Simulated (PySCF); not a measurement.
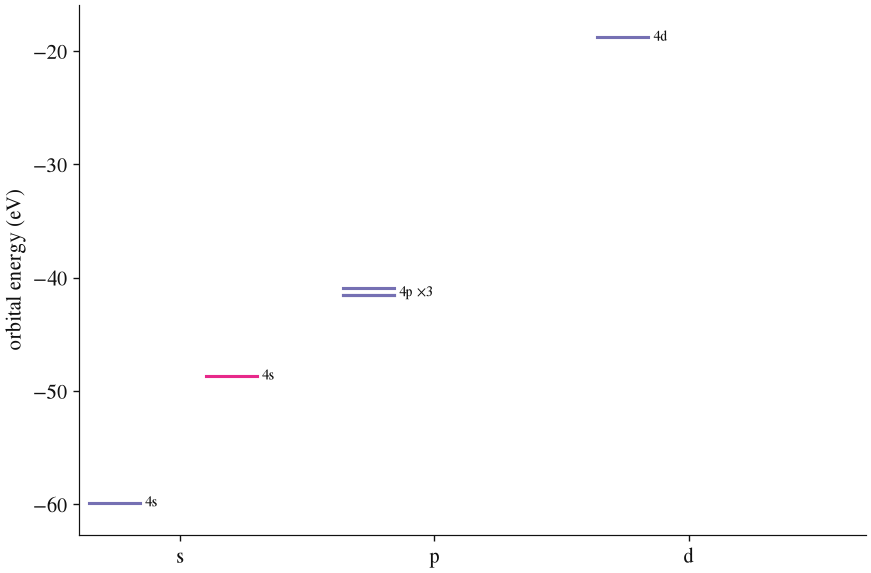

Figure 1. Orbital energies of the mean field, from the top down to −59.8 eV, by angular momentum, α spin at the left of each column and β at the right; ×n counts the orbitals under one label. Empty levels that the record names by l alone aren't drawn. The highest filled orbital is 4d α at −18.8 eV, the lowest empty one p β at −23.7 eV.

Kr²⁺: atomic calculation

- system: Kr²⁺, configuration 1s2 2s2 2p6 3s2 3p6 3d10 4s2 4p3 4d1, multiplicity 5.
- method: unrestricted HF, def2-QZVPPD, non-relativistic, point nucleus (PySCF)

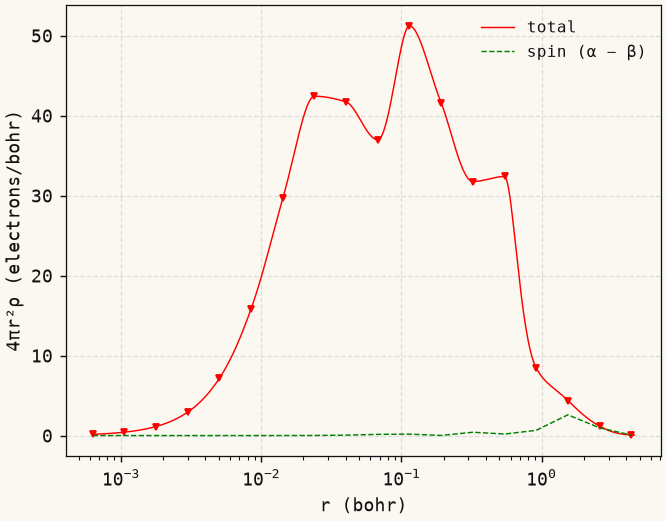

Figure 2. Spherically averaged radial density 4πr²ρ of the mean field and its spin part; markers are the stored points, which are sparse, and the line is a monotone interpolation between them. The largest stored value is 51.2 electrons/bohr at r = 0.11 bohr. Root-mean-square radii of the shells: 3s 0.575, 3p 0.586, 3d 0.607, 4s 1.63, 4p 1.83, 4d 2.71 bohr.

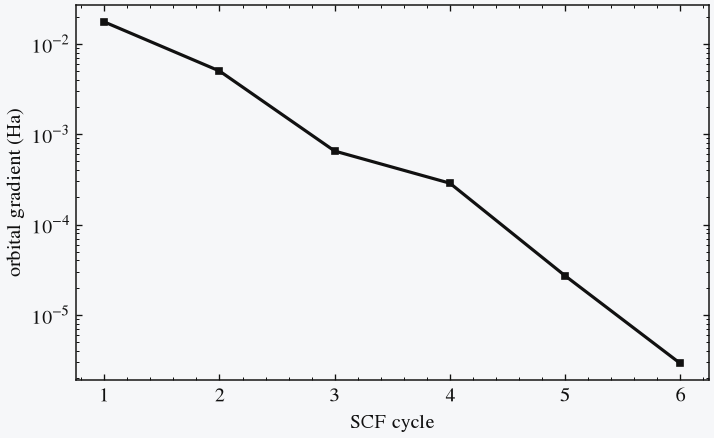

Figure 3. Convergence: orbital gradient against the SCF cycle. The residual falls at every step. It goes from 0.018 to 2.9×10⁻⁶ in 6 steps.

Input and output of the run follow.

## Input file
```python
from pyscf import gto, scf, dft, mp, cc
import basis_set_exchange as bse
mol = gto.M(atom="Kr 0 0 0", charge=2, spin=4, symmetry="D2h",
            basis=gto.basis.parse(bse.get_basis("def2-QZVPPD", elements=["Kr"], fmt="nwchem")))
mf = scf.UHF(mol)
mf.irrep_nelec = {'Ag': (6, 6), 'B1g': (2, 1), 'B2g': (1, 1), 'B3g': (1, 1), 'B1u': (3, 2), 'B2u': (3, 2), 'B3u': (3, 2)}
mf.kernel()
```

The script is an equivalent of what the driver set up; the driver started from orbitals of its own, so the log can be shorter than this script's would be, and it computed the properties (radii, ⟨L²⟩, response) afterwards. It held the occupations shell by shell, which the script's counts by irreducible representation don't always enforce.

## The program's output (extracts)
```
damping factor = 0
level_shift factor = 0
DIIS = <class 'pyscf.scf.diis.CDIIS'>
diis_start_cycle = 1
diis_space = 10
diis_damp = 0
SCF conv_tol = 1e-09
SCF conv_tol_grad = None
number electrons alpha = 19  beta = 15
cycle= 1 E= -2750.13868798828  delta_E= -0.00276  |g|= 0.0175  |ddm|= 0.0374
cycle= 2 E= -2750.1388652273  delta_E= -0.000177  |g|= 0.00501  |ddm|= 0.00953
cycle= 3 E= -2750.13888377638  delta_E= -1.85e-05  |g|= 0.000651  |ddm|= 0.00481
cycle= 4 E= -2750.1388842043  delta_E= -4.28e-07  |g|= 0.000287  |ddm|= 0.00101
cycle= 5 E= -2750.13888425295  delta_E= -4.86e-08  |g|= 2.71e-05  |ddm|= 0.000418
cycle= 6 E= -2750.13888425376  delta_E= -8.05e-10  |g|= 2.9e-06  |ddm|= 6.21e-05
converged SCF energy = -2750.13888425376  <S^2> = 6.0009307  2S+1 = 5.0003723
```

## Summary

```
                                             quantity                      value
                                              outcome                  converged
                                         total energy         −2750.1389 hartree
                                       kinetic energy          2750.0758 hartree
−E/T (1 by the virial theorem at the basis-set limit)                     1.0000
                                                 ⟨S²⟩                      6.001
                                                 ⟨L²⟩                       6.03
                                       SCF iterations                          6
                                             hardware  1 CPU thread, shared host
                                             CPU time    1.4 s (integrals apart)
```

## Remarks

This is not the ground configuration of the species.
